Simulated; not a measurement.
## Electronic structure of C3H5F3OSi (SMILES O=CCC[Si](F)(F)F) in real space

```xyz
13

C    -1.5025    1.2522   -0.8241
C    -1.5459   -0.0011    0.0022
C    -0.2804   -0.1590    0.8423
F     1.5059    2.1790    1.1250
F     0.7984    0.8914    3.1853
F    -0.9634    2.3645    2.0757
O    -0.6663    2.1089   -0.6421
Si    0.2614    1.3758    1.7394
H    -2.2895    1.3762   -1.6100
H    -2.4529    0.0753    0.6347
H    -1.7354   -0.8653   -0.6599
H    -0.4081   -0.9528    1.5953
H     0.5619   -0.4722    0.2003
```

Geometry: r2SCAN-D4/def2-SVP.

Level of theory: isolated molecule in a Gaussian basis; Kohn-Sham density functional theory, functional PBE0.

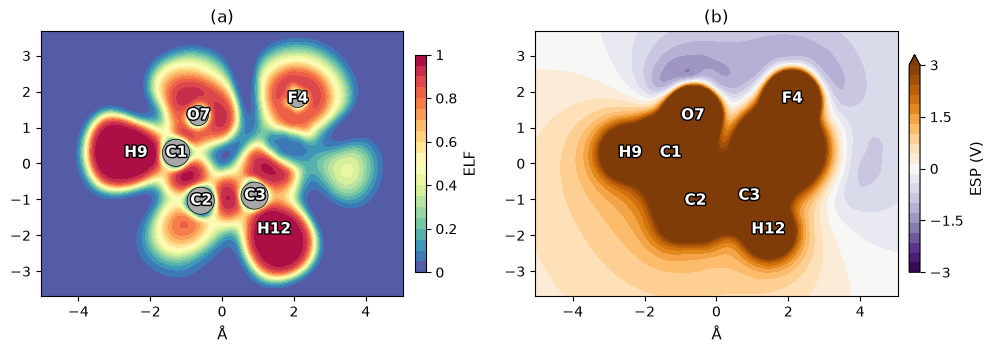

Figure 1. (a) ELF; (b) electrostatic potential on the plane of atoms O7, C1 and H9. Grey discs cover the atomic cores in the ELF map.

What do the fields say about this system?

The plane passes through C, F, O and H nuclei.
C–O (1.21 Å): the ELF peaks at about 0.85 between the atoms: a multiple bond.
C–C (1.50 Å): the ELF peaks at about 0.95 between the atoms, as expected for localised, covalent bonding.
C–H (1.10 Å): the ELF climbs to about 1 towards the hydrogen, as it does in any bond to H (an ordinary covalent bond to hydrogen).
The ELF also peaks beside O7 and F4, away from the bonds: lone-pair regions.
In this plane, outside the dense part of the molecule, the potential is most negative (−1.6 V) near O7.

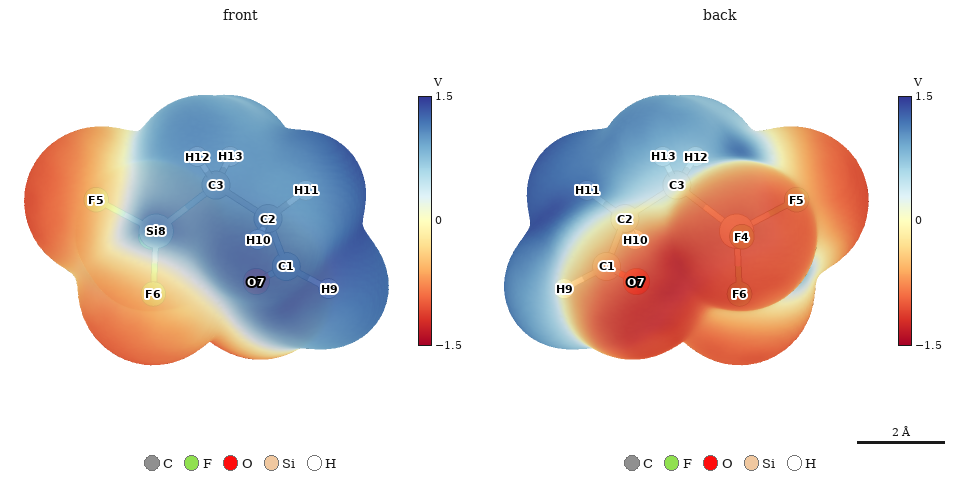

Figure 2. The molecular electrostatic potential painted on the density surface at 0.001 e/bohr³, seen from the front and from behind; red is negative and blue positive.

Which sites attract a positive test charge, and which a negative one?

A positive charge is drawn to the negative regions and a negative charge to the positive ones. The most negative region (about −1.3 V) lies over F4 and O7, the most positive (about +1.3 V) over C1, C2, H9 and H11.

What dipole moment does the calculation give?

Its dipole moment is 5.40 D.

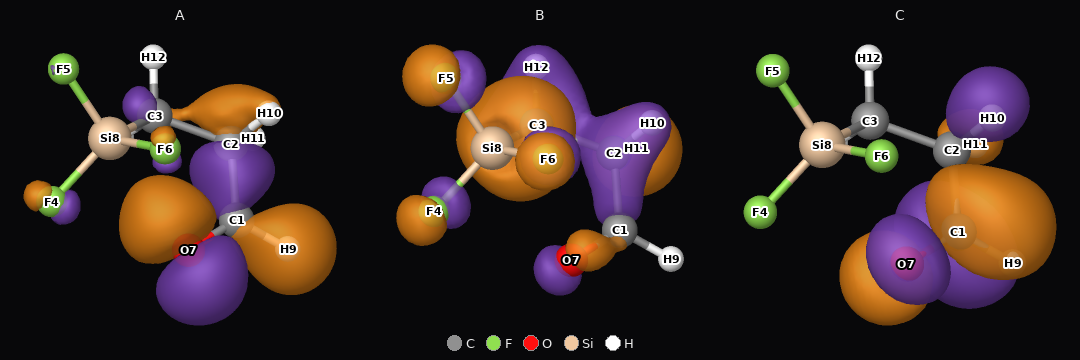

Figure 3. Three frontier orbitals at ±0.1 Å⁻³ᐟ² (orange and purple are the two phases), in no order.

Which picture is the HOMO−1, the HOMO and the LUMO?

B is the HOMO−1 (−9.92 eV). Its weight (Hirshfeld) is mainly on C3 (about 30 %), Si8 (about 15 %), C2 (about 10 %), H11 (about 10 %) and F5 (about 5 %). A is the HOMO (−8.46 eV). By Hirshfeld shares it lies mainly on O7 (about 55 %), C1 (about 15 %), C2 (about 10 %) and H9 (about 10 %). C is the LUMO (−1.53 eV). By Hirshfeld shares it lies mainly on C1 (about 45 %), O7 (about 30 %), C2 (about 10 %) and H9 (about 5 %); π-antibonding (π*) across C1–O7.

What is the HOMO–LUMO gap?

6.93 eV between the orbital energies.

Cost: the run behind this (13 atoms in its input) needed 7.2 s of wall time on 4 threads of Arm Neoverse V1. Launch command: `dft run input.yaml --threads 4 --pin off --max-ram 7830MiB --events-out events.jsonl --progress --plain --runs-dir runs`. The host was shared, and the program was a development build.
